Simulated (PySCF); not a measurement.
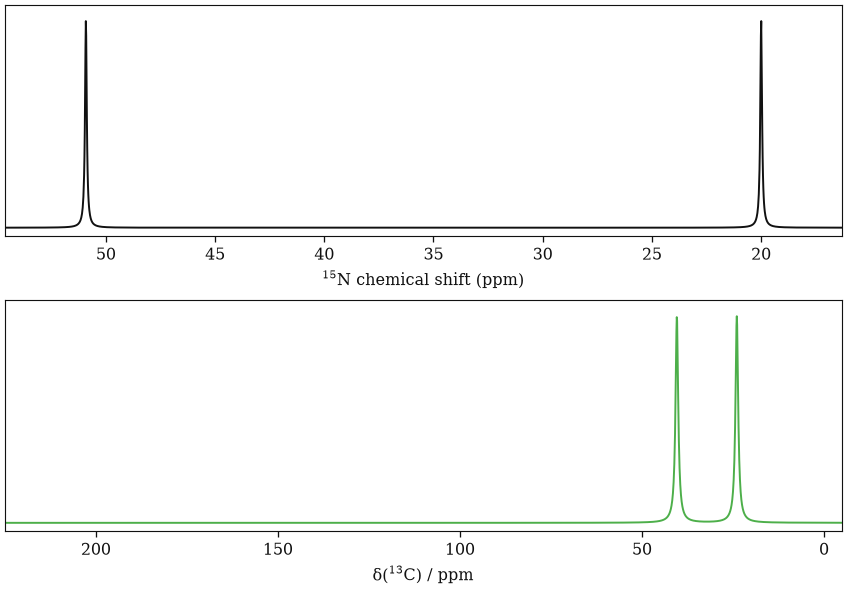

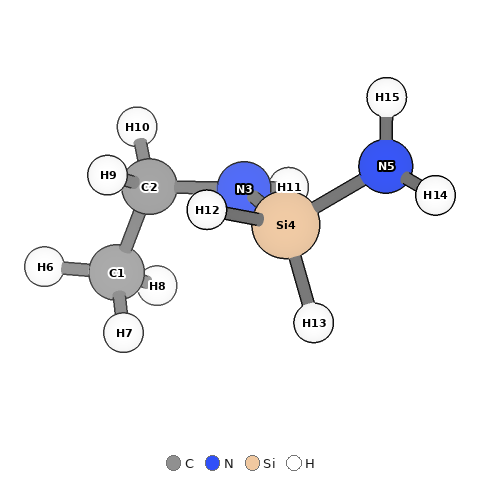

Spectrum and numbered structure of C₂H₁₀N₂Si, SMILES CCN[SiH2]N. GIAO shifts, PBE0/pcSseg-1 (IEF-PCM cyclohexane) with PySCF 2.14.0, at a PBE0-D3(BJ)/def2-SVP geometry (no frequency check), against NH₃ for ¹⁵N and TMS for ¹³C computed at the same level (¹⁵N: a single molecule, while the usual scales start at liquid NH₃ or nitromethane; multiply bonded nitrogen can come out tens of ppm too deshielded). fully decoupled, line heights follow the number of nuclei, widths are arbitrary (no quadrupolar broadening); values of one conformer, averaged over nuclei that symmetry, rotation about single bonds or inversion at nitrogen exchange, these motions taken as fast; other conformers aren't averaged in.

### Which atoms give which ¹⁵N line?

```
δ (ppm)  nuclei  atoms
   50.9       1     N3
   20.0       1     N5
```

### Which atoms give which ¹³C line?

| δ (ppm) | nuclei | atoms |
| --- | --- | --- |
| 40.4 | 1 | C2 |
| 24.0 | 1 | C1 |

Cost: the PBE0/pcSseg-1 NMR shielding run behind this (15 atoms in its input) took 21 s (wall time) on one thread of Arm Neoverse N1, with a peak memory of 0.86 GiB. The host was shared, so the time is rough.
